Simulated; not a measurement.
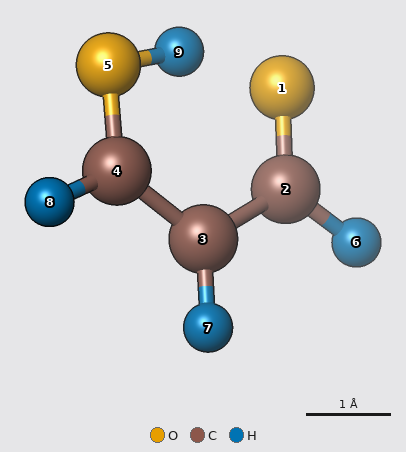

C$_{3}$H$_{4}$O$_{2}$, before the relaxation. The picture is a ball-and-stick view, seen at a tilt.

The start comes from PBE-D4/def2-SVP.

Theory: RKS PBE0-D4/def2-TZVP.

Input file:
```yaml
crystal:
  periodic: [false, false, false]
  atoms:
    - {symbol: O, position_ang: [-0.745542, 1.567929, 0.170081]}
    - {symbol: C, position_ang: [0.438564, 1.139242, 0.179750]}
    - {symbol: C, position_ang: [0.764620, -0.244430, 0.007747]}
    - {symbol: C, position_ang: [-0.290622, -1.128599, -0.172329]}
    - {symbol: O, position_ang: [-1.541351, -0.744570, -0.193311]}
    - {symbol: H, position_ang: [1.272278, 1.872531, 0.329133]}
    - {symbol: H, position_ang: [1.804038, -0.594972, 0.017670]}
    - {symbol: H, position_ang: [-0.134335, -2.216502, -0.310532]}
    - {symbol: H, position_ang: [-1.479149, 0.303071, -0.045309]}
basis:
  gaussian: {orbitals: def2-TZVP}
hamiltonian: {xc: pbe0, dispersion: d4}
relax: {f_tol: 0.005, max_steps: 150}
```

Predict the outcome.

Answer. Over 7 geometry steps the energy falls by 1.53 kcal/mol. The largest force component goes from 1.1 to 0.0034 eV/Å. The largest move after the best rigid fit is that of H9, 0.076 Å. Largest moves by element: H 0.076 Å, O 0.048 Å, C 0.019 Å. Among the contacts that change: O1–H9 1.478 → 1.596 Å, O5–H9 1.060 → 1.010 Å, C3–C4 1.388 → 1.361 Å, O1–C2 1.259 → 1.235 Å. The run took of the order of 30 core-seconds on a shared host.

History of the run:

```json
{"step": "0", "E − E(0), kcal/mol": "0.00", "largest force component, eV/Å": "1.1150"}
{"step": "1", "E − E(0), kcal/mol": "-1.15", "largest force component, eV/Å": "0.3711"}
{"step": "2", "E − E(0), kcal/mol": "-1.30", "largest force component, eV/Å": "0.2065"}
{"step": "3", "E − E(0), kcal/mol": "-1.39", "largest force component, eV/Å": "0.2520"}
{"step": "4", "E − E(0), kcal/mol": "-1.44", "largest force component, eV/Å": "0.2389"}
{"step": "5", "E − E(0), kcal/mol": "-1.52", "largest force component, eV/Å": "0.1611"}
{"step": "6", "E − E(0), kcal/mol": "-1.53", "largest force component, eV/Å": "0.0265"}
{"step": "7", "E − E(0), kcal/mol": "-1.53", "largest force component, eV/Å": "0.0034"}
```

Final geometry:

```xyz
9

O    -0.7052    1.5936    0.1764
C     0.4457    1.1460    0.1807
C     0.7488   -0.2386    0.0086
C    -0.2791   -1.1133   -0.1702
O    -1.5344   -0.7552   -0.1932
H     1.2878    1.8434    0.3239
H     1.7712   -0.5871    0.0194
H    -0.1195   -2.1803   -0.3072
H    -1.5268    0.2450   -0.0556
```

The end point in the same view:

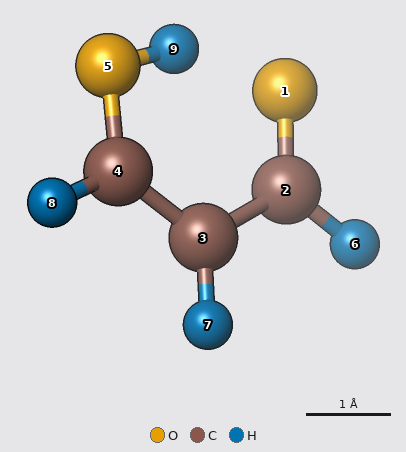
